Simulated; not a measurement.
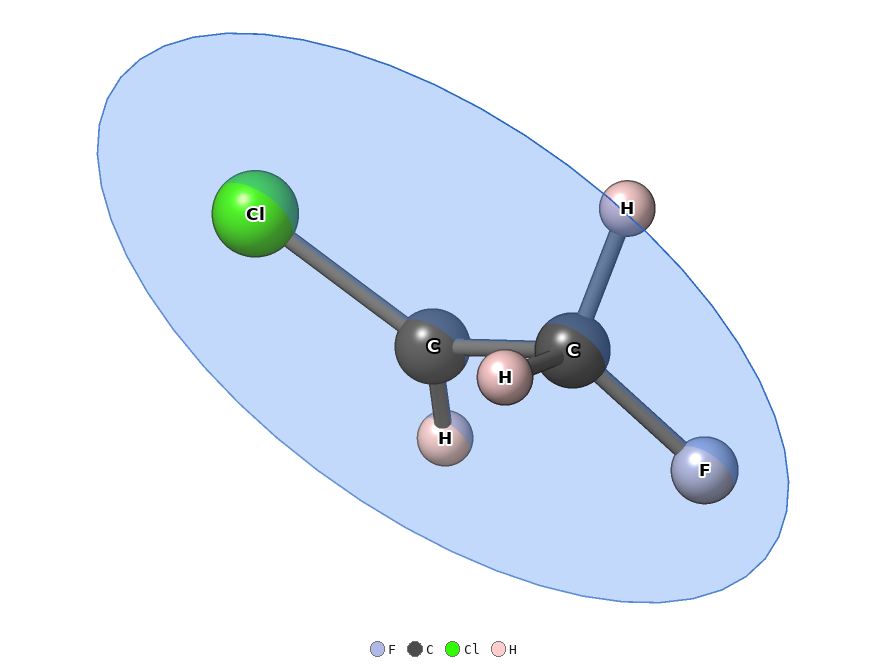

All proper rotation axes (lines) and mirror planes (discs) of the structure are drawn in. Atoms fade into the background with distance from the viewer. State: charge +1, singlet. The geometry was computed by an optimisation with PBE-D4/def2-SVP. No frequency run is at hand to confirm it as a minimum.

> Name the symmetry elements and the point group.

It has 1 mirror plane. Point group Cs. The group has 2 operations. The geometry is achiral, and symmetry allows a dipole moment.

Cost: the calculation behind this (7 atoms in its input) took 8.5 s of wall time on 2 threads of Arm Neoverse V1. The host was shared, and the program was a development build.
